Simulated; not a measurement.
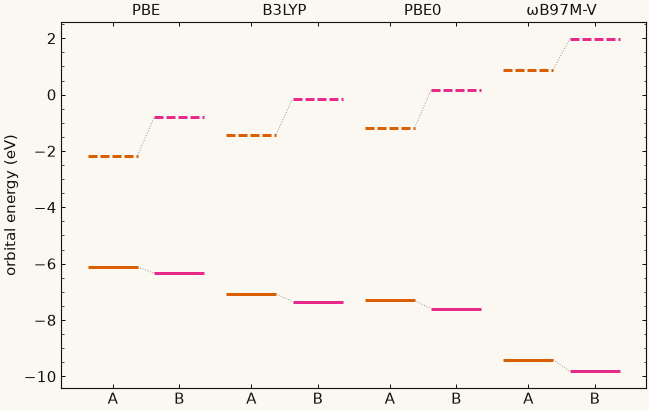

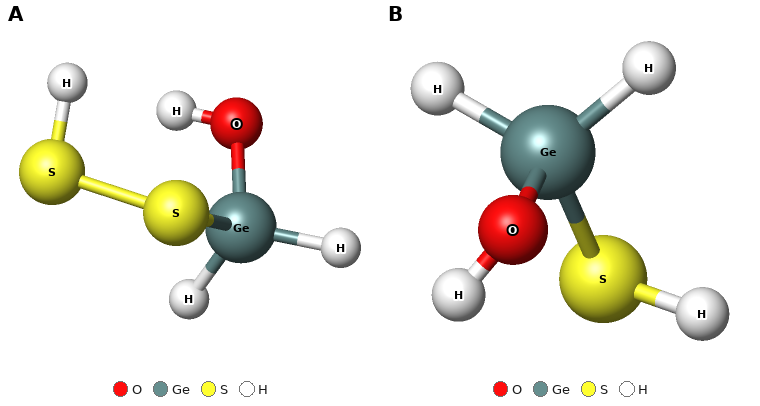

One change: A, GeH₄S₂O (SMILES [OH][GeH2][S]S), becomes B, GeH₄SO (SMILES [OH][GeH2][SH]). SH on S is replaced by H. HOMO (solid) and LUMO (dashed) computed in def2-TZVPP at PBE0-D4/def2-TZVP geometries, both minima by their frequencies, gas phase. Empty levels above zero depend strongly on the basis.

> What does the change do to HOMO and LUMO?

PBE: the HOMO falls by 0.23 eV, the LUMO rises by 1.36 eV, and the separation goes from 3.95 to 5.54 eV. B3LYP: the HOMO falls by 0.28 eV, the LUMO rises by 1.27 eV, and the separation goes from 5.65 to 7.21 eV. PBE0: the HOMO falls by 0.31 eV, the LUMO rises by 1.37 eV, and the separation goes from 6.12 to 7.79 eV. ωB97M-V: the HOMO falls by 0.41 eV, the LUMO rises by 1.10 eV, and the separation goes from 10.29 to 11.80 eV.

> Do the functionals agree on the effect?

They agree on the direction for both levels; the HOMO shift lies between −0.41 and −0.23 eV and the LUMO shift between 1.10 and 1.37 eV, while the separations themselves differ by up to 6.3 eV between functionals.

Known limits of this run: one conformer of each flexible molecule.
